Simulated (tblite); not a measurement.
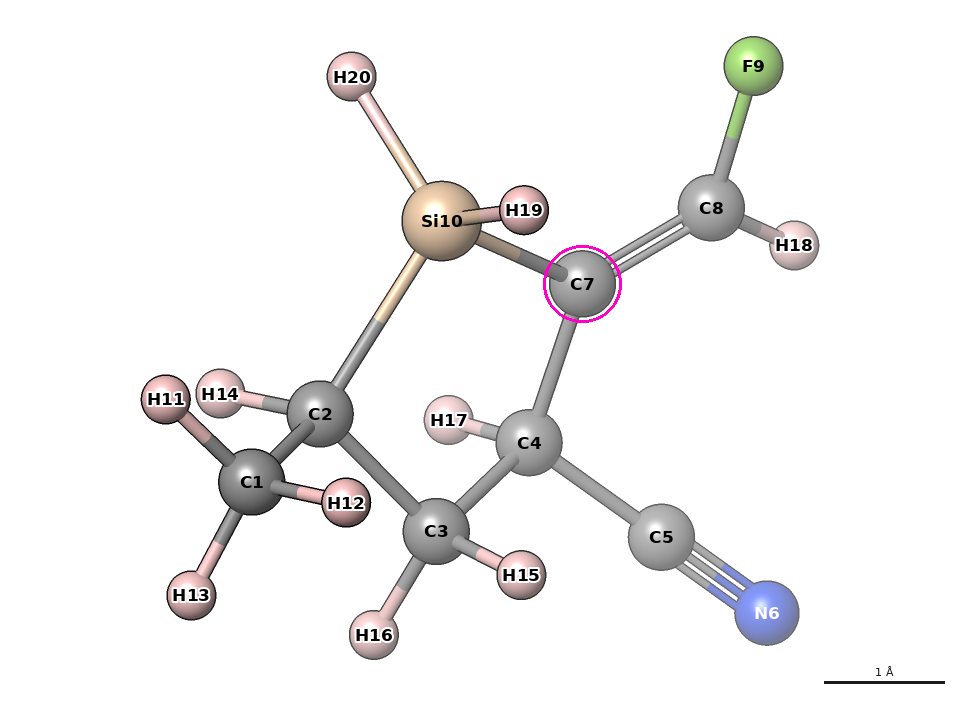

Orthographic view. Depth is shown by fading: the farther an atom, the more it takes the colour of the background. The geometry was computed by an optimisation with GFN2-xTB. A GFN2-xTB frequency run at this geometry shows a minimum.

### Name the neighbours of the circled atom.

The circled atom is C7; it is bonded to C4, C8, Si10.

### Of C3 and C4, which is nearer the viewer?

C3; the bond to C4 points away from the viewer, so it looks shorter than its 1.54 Å.

### What is the shortest path along bonds from the circled atom to H15?

C7–C4–C3–H15, 3 bonds; through space the two are 2.80 Å apart.

The GFN2-xTB harmonic vibrations run behind this (20 atoms in its input) took 0.81 s of wall time on one thread of Arm Neoverse V2, with a peak memory of 0.18 GiB. The host was shared with other jobs, which can slow a run.
